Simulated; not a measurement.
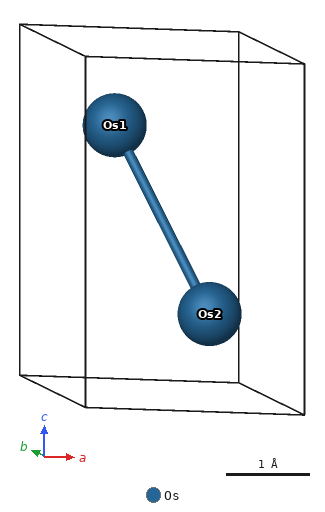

This is the input geometry for a relaxation of solid Os (built on the hcp type). Style: ball-and-stick. Shown: the cell of the calculation, slightly off an axis.

Computed with DFT PBE, scalar-relativistic, plane waves, PAW.

The input:
```yaml
crystal:
  lattice:
    - [2.74, 0.0, 0.0]
    - [-1.37, 2.3729096064, 0.0]
    - [0.0, 0.0, 4.32646]
  atoms:
    - { symbol: Os, position: [0.3333333333, 0.6666666667, 0.75] }
    - { symbol: Os, position: [0.6666666667, 0.3333333333, 0.25] }
basis:
  ecutwfc: 600
  ecutrho_ratio: 5
kpoints:
  mp_grid: { grid: [18, 18, 10] }
hamiltonian:
  xc: pbe
scf:
  occupations: { method: gaussian, width: 0.05 }
output:
  forces: true
  stress: true
  eigenvalues: true
relax:
  f_tol: 0.01
  max_steps: 60
  cell: { stress_tol: 0.04 }
```

### What does the optimiser find from here?

No atom moves by more than 0.005 Å relative to the cell. Cell: a = b 2.740 → 2.752 Å (+0.4 %), c 4.326 → 4.352 Å (+0.6 %). Volume +1.5 %. Among the contacts that change: Os1–Os2 2.680 → 2.694 Å, Os1–Os1 2.740 → 2.752 Å. The space group stays P6_3/mmc (No. 194). The energy falls by 8.0 meV per cell of the calculation in 2 accepted moves (4 points after the start). All forces vanish by symmetry, so only the cell relaxes. Pressure: 6.11 GPa at the start and −0.01 GPa at the end. The line search rejected the trial step at point 1 of the run. The SCF was repeated once at an unchanged geometry on a basis and grid sized afresh for the cell, which shifted the energy by less than 0.05 meV per cell of the calculation at most. The run took about 50 core-seconds on a shared host.

Final geometry:

```
CELL_PARAMETERS angstrom
2.75220 0.00000 0.00000
-1.37610 2.38348 0.00000
0.00000 0.00000 4.35197
ATOMIC_POSITIONS crystal
Os 0.33333 0.66667 0.75000
Os 0.66667 0.33333 0.25000
```
